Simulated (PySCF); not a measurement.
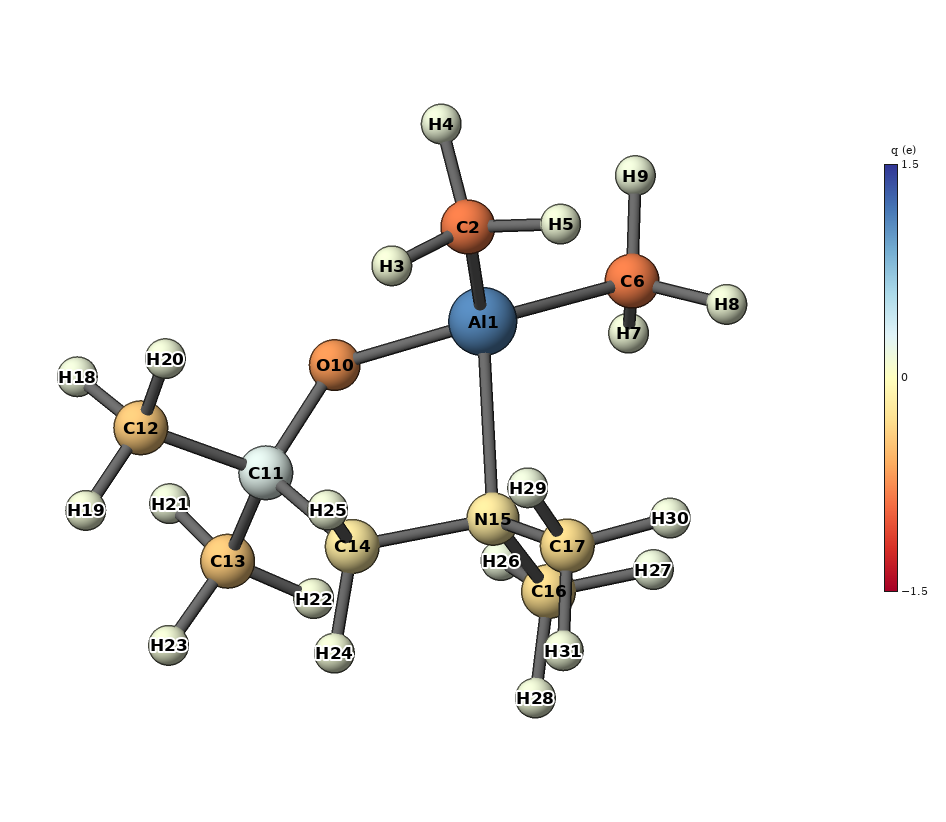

Atoms are coloured by their IAO charges. The geometry was computed by an optimisation with PBE0-D3(BJ)/def2-SVP. No frequency run is at hand to confirm it as a minimum. Properties computed with PBE0/pcSseg-1 (pcSseg-2 on Al), gas phase (PySCF 2.14.0).

> Which atom carries the highest charge (most positive or least negative)?

Al1 (1.07 e).

> And the lowest?

C2, C6 (−0.81 e).

Give the IAO charges atom by atom.

```csv
atom,value (e)
Al1,1.07
C2,−0.81
H3,0.13
H4,0.15
H5,0.13
C6,−0.81
H7,0.14
H8,0.13
H9,0.15
O10,−0.68
C11,0.25
C12,−0.42
C13,−0.41
C14,−0.18
N15,−0.19
C16,−0.30
C17,−0.30
H18,0.14
H19,0.12
H20,0.14
H21,0.15
H22,0.13
H23,0.12
H24,0.13
H25,0.14
H26,0.16
H27,0.15
H28,0.13
H29,0.16
H30,0.15
H31,0.13
```

The PBE0/pcSseg-1 Al:pcSseg-2 NMR shielding run behind this (31 atoms in its input) took 81 s of wall time on 2 threads of AMD EPYC 7B13, with a peak memory of 2.4 GiB. The host was shared with other jobs, which can slow a run.
